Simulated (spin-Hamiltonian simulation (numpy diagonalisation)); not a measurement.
# Angular dependence of the EPR lines of Mn²⁺

Each point is a computed resonance of Mn²⁺ at 9.5 GHz for one direction of the field in the zy plane; larger points absorb more strongly. Spin S = 5/2; g = 2.0040; D = −229 MHz; E = −22.9 MHz. Nuclei are left out.

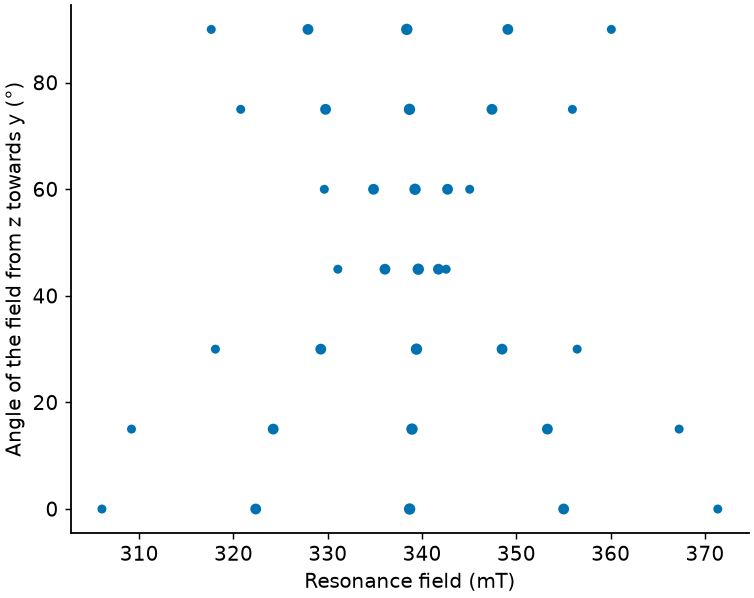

A spin of 5/2 has five allowed transitions in a strong field. With the field along z the lines run from 306.0 to 371.4 mT.
